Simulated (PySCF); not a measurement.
Single-point calculation, with input and output: CH$_{3}$B

- system: CH$_{3}$B, multiplicity 3, SMILES B[CH]
- method: CCSD(T)/6-311++G**, ROHF, sfX2C (PySCF 2.14.0)

The geometry comes from this level: GFN2-xTB.

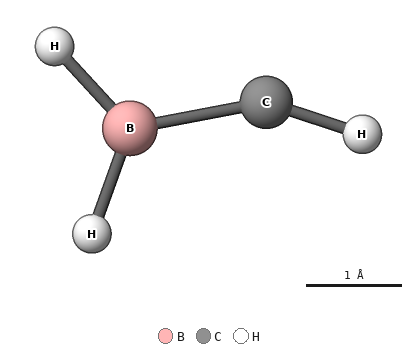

*The structure as given in the input (ball-and-stick view, seen at a tilt).*

**Input file (run.py)**
```python
from pyscf import gto, scf, cc

mol = gto.Mole()
mol.atom = '''
B
C 1 1.462604
H 1 1.181517 2 120.42239
H 1 1.174309 3 117.71873 2 -179.97203
H 2 1.068014 1 150.80989 4 179.97404
'''
mol.symmetry = True
mol.basis = '6-311++g**'
mol.max_memory = 1860
mol.verbose = 3
mol.spin = 2
mol.build()

myscf = scf.ROHF(mol)
myscf = myscf.sfx2c1e()
myscf.max_cycle = 100
myscf.kernel()
if not myscf.converged:
    myscf = myscf.newton().run(myscf.mo_coeff, myscf.mo_occ)

mycc = cc.CCSD(myscf, frozen=2)
mycc.kernel()
e_t = mycc.ccsd_t()
e_final = mycc.e_tot + e_t
print('E = %.10f Eh' % e_final)
dip = myscf.dip_moment()
pop, q = myscf.mulliken_pop()
```

Run as:
```bash
OMP_NUM_THREADS=1 python run.py
```

**The program's output**
```
converged SCF energy = -64.2207096325755

WARN: RCCSD method does not support ROHF method. ROHF object is converted to UHF object and UCCSD method is called.

E(UCCSD) = -64.44036022582836  E_corr = -0.2196505932528952
UCCSD(T) correction = -0.00543054402725043
E = -64.4457907699 Eh
Dipole moment(X, Y, Z, Debye):  0.82434, -0.00039,  0.43788
 ** Mulliken pop  **
pop of  0 B 1s            1.13425
pop of  0 B 2s            0.85862
pop of  0 B 3s            0.63672
pop of  0 B 4s            0.35215
pop of  0 B 5s            0.02503
pop of  0 B 2px           0.20636
pop of  0 B 2py           0.02434
pop of  0 B 2pz           0.20282
pop of  0 B 3px           0.45091
pop of  0 B 3py           0.07579
pop of  0 B 3pz           0.46557
pop of  0 B 4px           0.07279
pop of  0 B 4py           0.04576
pop of  0 B 4pz           0.23755
pop of  0 B 5px          -0.00063
pop of  0 B 5py           0.00049
pop of  0 B 5pz           0.04287
pop of  0 B 3dxy          0.01506
pop of  0 B 3dyz          0.00000
pop of  0 B 3dz^2         0.01968
pop of  0 B 3dxz          0.03649
pop of  0 B 3dx2-y2       0.01376
pop of  1 C 1s            1.10894
pop of  1 C 2s            0.88477
pop of  1 C 3s            0.78602
pop of  1 C 4s            0.66220
pop of  1 C 5s           -0.07359
pop of  1 C 2px           0.23962
pop of  1 C 2py           0.13516
pop of  1 C 2pz           0.17527
pop of  1 C 3px           0.55687
pop of  1 C 3py           0.34914
pop of  1 C 3pz           0.42481
pop of  1 C 4px           0.25436
pop of  1 C 4py           0.33244
pop of  1 C 4pz           0.32744
pop of  1 C 5px          -0.02557
pop of  1 C 5py           0.01513
pop of  1 C 5pz          -0.01272
pop of  1 C 3dxy          0.00140
pop of  1 C 3dyz         -0.00000
pop of  1 C 3dz^2         0.00189
pop of  1 C 3dxz          0.01085
pop of  1 C 3dx2-y2       0.00678
pop of  2 H 1s            0.25879
pop of  2 H 2s            0.58054
pop of  2 H 3s            0.18906
pop of  2 H 4s            0.01126
pop of  2 H 2px           0.00479
pop of  2 H 2py           0.00041
pop of  2 H 2pz           0.00948
pop of  3 H 1s            0.26054
pop of  3 H 2s            0.57884
pop of  3 H 3s            0.18013
pop of  3 H 4s           -0.00191
pop of  3 H 2px           0.00515
pop of  3 H 2py           0.00043
pop of  3 H 2pz           0.00956
pop of  4 H 1s            0.26041
pop of  4 H 2s            0.50652
pop of  4 H 3s            0.04312
pop of  4 H 4s           -0.00415
pop of  4 H 2px           0.01561
pop of  4 H 2py           0.00445
pop of  4 H 2pz           0.00936
 ** Mulliken atomic charges  **
charge of    0B =      0.08361
charge of    1C =     -0.16122
charge of    2H =     -0.05433
charge of    3H =     -0.03274
charge of    4H =      0.16468
```

**Results in brief**

- outcome: converged
- total energy: −64.445791 hartree
- SCF energy: −64.220710 hartree
- correlation energy: −0.225081 hartree
- (T) correction: −0.005431 hartree
- basis functions: 65
- T1 diagnostic: 0.022
- ⟨S²⟩: 2.000
- hardware: 1 thread of Arm Neoverse V1, 24 GiB of memory available, shared host
- wall time: 17 s
- peak memory: 0.81 GiB

**Notes**

Settings chosen away from the usual ones: tied set to false; symmetry set to true. The record of the run, not the program, notes: ROHF orbitals without semicanonical step.
